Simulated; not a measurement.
## YS: single-point calculation

System: YS (2 atoms in the cell).
Method: DFT, PBE, norm-conserving pseudopotentials, the program's default files, scalar-relativistic.

It belongs to a series of runs on one base structure; here: volume scaled by 0.55, norm-conserving files.

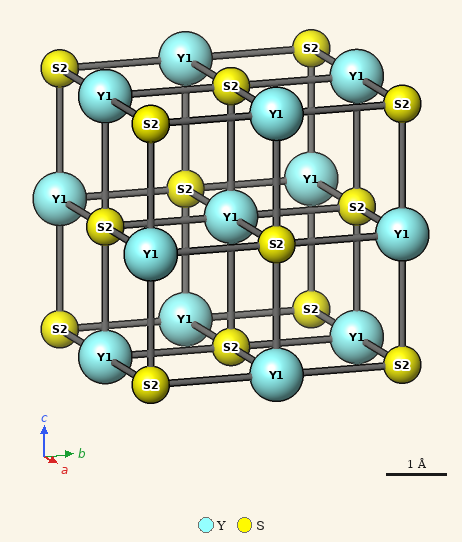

Figure 1. The structure as given in the input (ball-and-stick view of the cell 4 times as large as that of the calculation, set on its symmetry axes, seen slightly off an axis; atoms are numbered from 1 in the order of the input). Near neighbours in the crystal (not all of them lie inside the picture): Y has 6 S at 2.26 Å; S has 6 Y at 2.26 Å.

## Input file
```yaml
crystal:
  lattice:
    - [0.0, 2.2633717031, 2.2633717031]
    - [2.2633717031, 0.0, 2.2633717031]
    - [2.2633717031, 2.2633717031, 0.0]
  atoms:
    - { symbol: "Y", position: [0.5, 0.5, 0.5] }
    - { symbol: S, position: [0.0, 0.0, 0.0] }
kpoints:
  mp_grid: { grid: [11, 11, 11] }
scf:
  occupations: { method: fermi_dirac, width: 0.05 }
hamiltonian:
  xc: pbe
  pseudopotentials: { kind: nc }
output:
  forces: true
  stress: true
  eigenvalues: true
  efg: { contact_densities: true }
  populations: true
```

Run on 1 thread of Arm Neoverse V1, 24 GiB of memory available, shared host.

Run as:
```bash
dft run input.yaml --threads 1 --pin off --max-ram 2048MiB --backend cpu --events-out ev --progress --plain --runs-dir out
```

## Output
```
Error: output.efg without hamiltonian.pseudopotentials.kind: paw|paw_fr|all_electron or hamiltonian.pseudopotentials.kind: all_electron — the all-electron EFG reconstruction needs the PAW one-centre densities; drop the efg request, or set kind: paw (paw_fr under spin-orbit coupling) (under a functional that reads the kinetic-energy density, kind: paw is refused in some combinations and carries risks of its own in the rest: see hamiltonian.xc for the refusals and hamiltonian.pseudopotentials.kind for the risks, both in the input reference; kind: paw is refused beside gw.static_remainder)
```

## What the run reported

```tsv
quantity	value
outcome	refused by the program
space group (tolerance 0.01 Å)	Fm-3m (225)
```

The program refused the input: “output.efg without hamiltonian.pseudopotentials.kind: paw|paw_fr|all_electron or hamiltonian.pseudopotentials.kind: all_electron — the all-electron EFG reconstruction needs the PAW one-centre densities …”

Timing: the run behind this (2 atoms in its input) lasted 0.03 s of wall time on one thread of Arm Neoverse V1. The machine was shared, so the time is rough. The program was a development build.
